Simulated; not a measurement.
C₃H₄O₂: several calculations on one system

### Relaxation

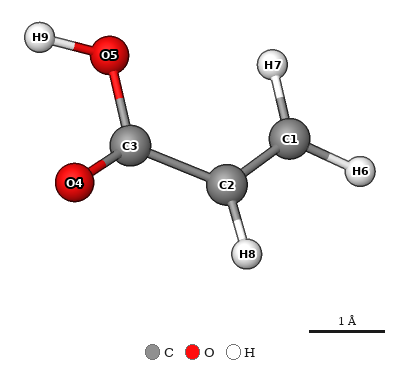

This is the input geometry for a relaxation of C$_{3}$H$_{4}$O$_{2}$. Style: ball-and-stick. Shown at a tilt.

The run was meant to prepare an end point of a later path (torsion) calculation, from a guessed geometry; whether the relaxed structure still is that end point isn't judged here.

These are results of an electronic-structure code, RKS PBE0-D4/6-31G*, not measurements.

Input file:
```yaml
crystal:
  periodic: [false, false, false]
  atoms:
    - { symbol: C, position_ang: [-0.2335, 0.3384, -1.3807] }
    - { symbol: C, position_ang: [-0.1814, -0.5917, -0.478] }
    - { symbol: C, position_ang: [0.1344, -0.3656, 0.9208] }
    - { symbol: O, position_ang: [0.3358, -1.2411, 1.7626] }
    - { symbol: O, position_ang: [0.3776, 0.9137, 1.2283] }
    - { symbol: H, position_ang: [-0.5408, 0.1648, -2.4211] }
    - { symbol: H, position_ang: [-0.0872, 1.4293, -1.1406] }
    - { symbol: H, position_ang: [-0.3108, -1.6085, -0.7515] }
    - { symbol: H, position_ang: [0.5943, 0.9143, 2.243] }
basis:
  gaussian: { orbitals: "6-31G*" }
hamiltonian:
  xc: pbe0
  dispersion: d4
relax:
  f_tol: 0.015
  max_steps: 40
```

Command:
```bash
dft run input.yaml --threads 1 --pin off --max-ram 2048MiB --backend cpu --events-out ev --progress --plain --runs-dir out
```

**What does the optimiser find from here?**

The largest moves after the best rigid fit, 0.055 Å, are those of C3 and H9. By element the largest moves are H 0.055 Å, C 0.054 Å, O 0.050 Å. Among the contacts that change: O5–H9 1.038 → 0.972 Å, C1–H7 1.127 → 1.086 Å, C1–C2 1.297 → 1.333 Å, C2–H8 1.061 → 1.086 Å. Among the angles between lasting bonds that change: H6–C1–H7 113.0° → 117.5°, O4–C3–O5 119.5° → 122.5°, C2–C1–H6 123.8° → 121.2°. The energy falls by 6.40 kcal/mol in 6 geometry steps. Largest force component: 3.4 eV/Å at the start, 0.011 eV/Å at the end.

Final geometry:

```xyz
9

C    -0.2646    0.3796   -1.3851
C    -0.1579   -0.5962   -0.4837
C     0.1861   -0.3738    0.9341
O     0.2911   -1.2605    1.7514
O     0.3769    0.9249    1.2454
H    -0.5194    0.1659   -2.4191
H    -0.0998    1.4179   -1.1142
H    -0.3187   -1.6391   -0.7382
H     0.5946    0.9348    2.1922
```

After the run, drawn alike:

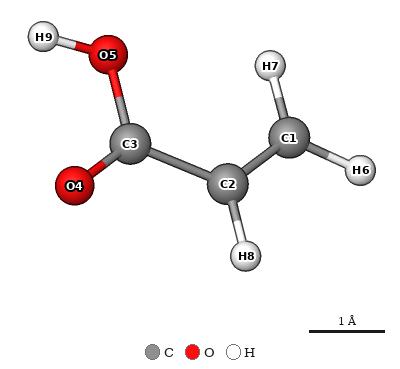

### Relaxation

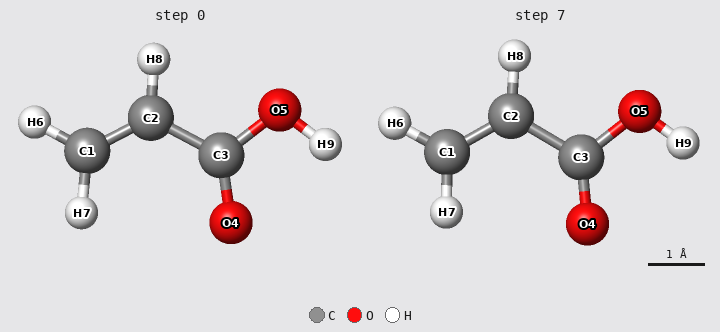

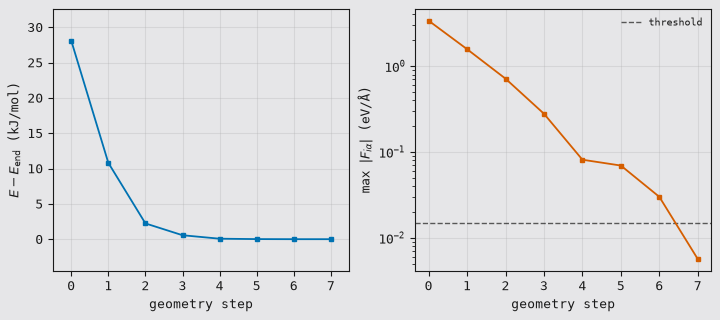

First and last geometry of a relaxation of C₃H₄O₂, with the history of the run. The picture is a ball-and-stick view, seen face on.

The run was meant to prepare an end point of a later path (torsion) calculation, from a guessed geometry; whether the relaxed structure still is that end point isn't judged here.

Computed with RKS PBE0-D4/6-31G*.

Input
```yaml
crystal:
  periodic: [false, false, false]
  atoms:
    - { symbol: C, position_ang: [-0.2335, 0.3384, -1.3807] }
    - { symbol: C, position_ang: [-0.1814, -0.5917, -0.478] }
    - { symbol: C, position_ang: [0.1344, -0.3656, 0.9208] }
    - { symbol: O, position_ang: [0.24563, 0.73373, 1.46375] }
    - { symbol: O, position_ang: [0.12981, -1.47406, 1.6702] }
    - { symbol: H, position_ang: [-0.5408, 0.1648, -2.4211] }
    - { symbol: H, position_ang: [-0.0872, 1.4293, -1.1406] }
    - { symbol: H, position_ang: [-0.3108, -1.6085, -0.7515] }
    - { symbol: H, position_ang: [0.35903, -1.1554, 2.63066] }
basis:
  gaussian: { orbitals: "6-31G*" }
hamiltonian:
  xc: pbe0
  dispersion: d4
relax:
  f_tol: 0.015
  max_steps: 40
```

Command:
```bash
dft run input.yaml --threads 1 --pin off --max-ram 2048MiB --backend cpu --events-out ev --progress --plain --runs-dir out
```

**What do the curves and the structures tell?**

It converged. H7 moves most after the best rigid fit: 0.097 Å. Largest moves by element: H 0.097 Å, O 0.083 Å, C 0.050 Å. Near-neighbour distances that change, for instance: O5–H9 1.038 → 0.972 Å, C1–H7 1.127 → 1.087 Å, C1–C2 1.297 → 1.332 Å, C2–C3 1.452 → 1.479 Å. Among the angles between lasting bonds that change: H6–C1–H7 113.0° → 118.1°, C1–C2–C3 124.6° → 120.1°, O4–C3–O5 119.5° → 122.7°. Over 7 geometry steps the energy falls by 28.1 kJ/mol. The largest force component goes from 3.4 to 0.0057 eV/Å.

### Path

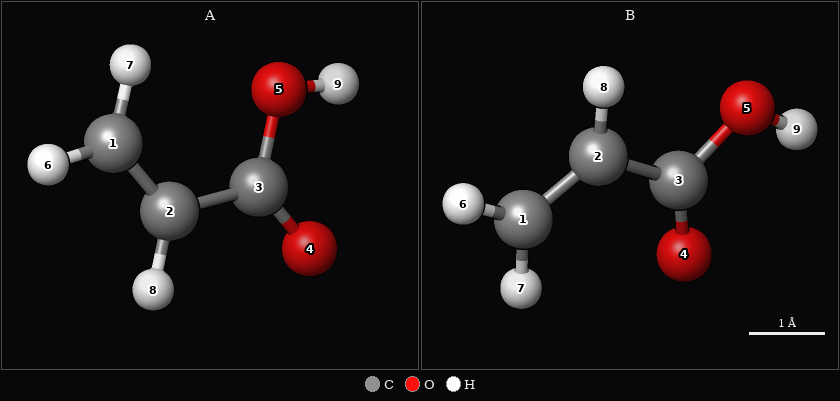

The two relaxed end points of a path for C$_{3}$H$_{4}$O$_{2}$. Style: ball-and-stick. Shown from a free direction.

All numbers below come from RKS PBE0-D4/6-31G* in the program.

Settings: 5 movable images; climbing image; force threshold 0.03 eV/Å; iteration limit 60.

Start:
```xyz
9

C    -0.2646    0.3796   -1.3851
C    -0.1579   -0.5962   -0.4837
C     0.1862   -0.3738    0.9341
O     0.2913   -1.2604    1.7515
O     0.3769    0.9250    1.2454
H    -0.5195    0.1658   -2.4191
H    -0.0999    1.4179   -1.1143
H    -0.3186   -1.6392   -0.7382
H     0.5947    0.9349    2.1922
```

End:
```xyz
9

C    -0.2987    0.3057   -1.5220
C    -0.1398   -0.4625   -0.4457
C     0.2187    0.1467    0.8532
O     0.3930    1.3262    1.0604
O     0.3350   -0.7876    1.8180
H    -0.5616   -0.1114   -2.4892
H    -0.1652    1.3815   -1.4474
H    -0.2628   -1.5411   -0.4725
H     0.5698   -0.3039    2.6280
```

Question: What barrier does the band find between them, and by what path?

Answer: The highest point, image 3, lies 0.290 eV above the start and 0.312 eV above the end; the end is at −0.023 eV relative to the start. The motion is a rotation about the C2–C3 bond by about 180°. No bond forms or breaks between the ends. The band converged in 11 iterations, with a climbing image at the top. At the top, the vibrational analysis gives one imaginary mode (153i cm⁻¹), as a transition state must have.

Energies of the converged images:

```json
{"image": "0", "path (Å)": "0.00", "E (eV)": "0.000"}
{"image": "1", "path (Å)": "0.73", "E (eV)": "0.065"}
{"image": "2", "path (Å)": "1.46", "E (eV)": "0.209"}
{"image": "3", "path (Å)": "2.19", "E (eV)": "0.290"}
{"image": "4", "path (Å)": "2.94", "E (eV)": "0.201"}
{"image": "5", "path (Å)": "3.70", "E (eV)": "0.044"}
{"image": "6", "path (Å)": "4.45", "E (eV)": "-0.023"}
```

The geometry at the top of the path:

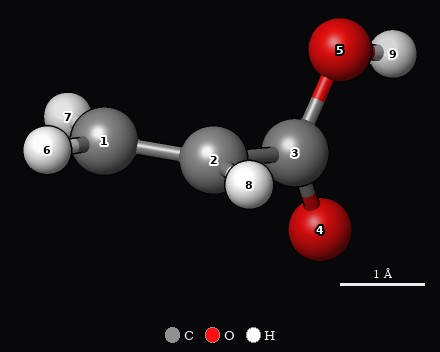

Cost: 3 min on 1 thread of Arm Neoverse V1, on a shared host, peak memory 0.16 GiB.
